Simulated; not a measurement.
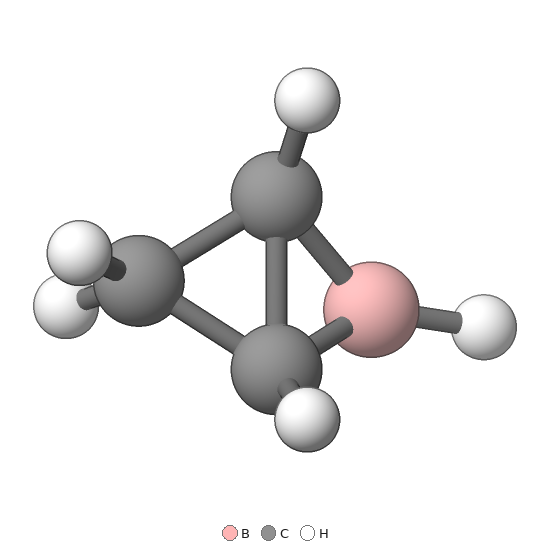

Rendered structure (ball-and-stick style).

The geometry was computed by an optimisation with PBE0-D4/def2-TZVP. No frequency run is at hand to confirm it as a minimum.

Give the formula.

C₃H₅B, 9 atoms: 3 carbon, 5 hydrogen and 1 boron.

How many atoms are distinct by symmetry?

7: 1 B, 2 C, 1 C, 1 H, 1 H, 2 H, 1 H.

How many bonds of each kind are drawn?

4 C–H, 3 C–C, 2 C–B, 1 B–H. Sticks follow a distance rule.

More results for the same structure follow; atom numbers are the same in all pictures, views and colours differ.

**Shape**

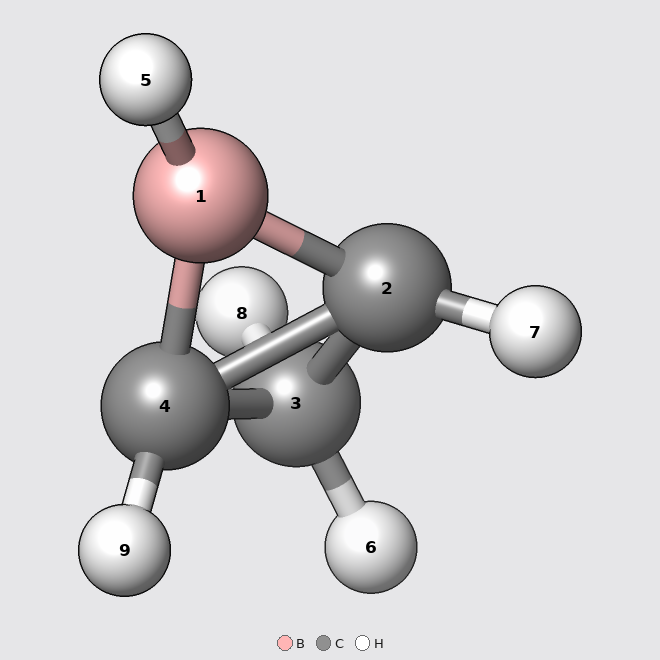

Atoms carry their numbers in the input. No frequency run is at hand to confirm it as a minimum.

Which bond is the longest?

C2–C4, 1.622 Å.

What is the dihedral angle C2–C3–C4–B1?

36° in size, that is gauche.

**Dipole moment**

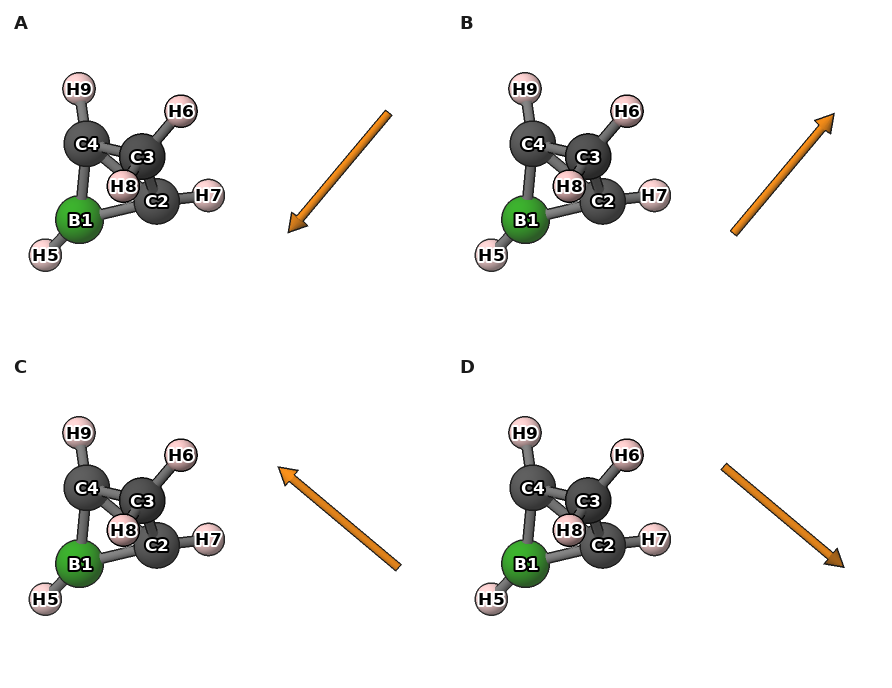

The same molecule four times, each with an arrow. No frequency run is at hand to confirm it as a minimum. Level of theory: RKS PBE0-D4/def2-TZVP.

Which arrow points along the dipole moment, from the negative to the positive end?

B. The dipole moment is 1.15 D; it points from the side of H5 to the side of H6 (the outermost atoms at the two ends).

**Electronic properties**

No frequency run is at hand to confirm it as a minimum. Level of theory: RKS r2SCAN-D4/def2-TZVPP.

Give the dispersion correction at this level.

−3.1 kJ/mol.

**Charges**

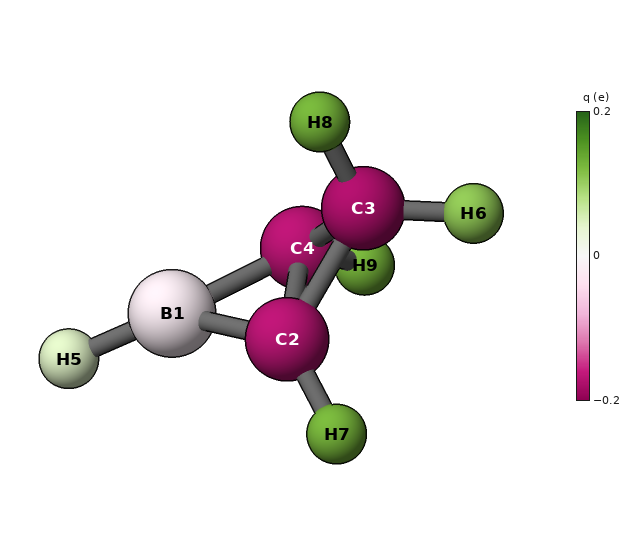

Atoms are coloured by their Mulliken charges. No frequency run is at hand to confirm it as a minimum. Level of theory: RKS PBE0-D4/def2-TZVP.

Which atom carries the highest charge (most positive or least negative)?

H8 (0.13 e).

And the lowest?

C2, C3, C4 (−0.17 e).

Give the Mulliken charges atom by atom.

```tsv
atom	value (e)
B1	−0.02
C2	−0.17
C3	−0.17
C4	−0.17
H5	0.04
H6	0.11
H7	0.12
H8	0.13
H9	0.12
```

Mulliken values depend strongly on the basis set and can even reverse the polarity of a bond.

Wall time of the runs with 9 atoms in the input: r2SCAN-D4/def2-TZVPP, 4 s; PBE0-D4/def2-TZVP, 21 s. They ran on 2 threads of Arm Neoverse V1. Launch command: `dft run in.yaml --threads 2 --pin off --events-out ev --progress --plain --max-ram 4352MiB`. The times give a sense of scale, and aren't a controlled comparison. The hosts were shared, so the times are rough. The program was a development build.
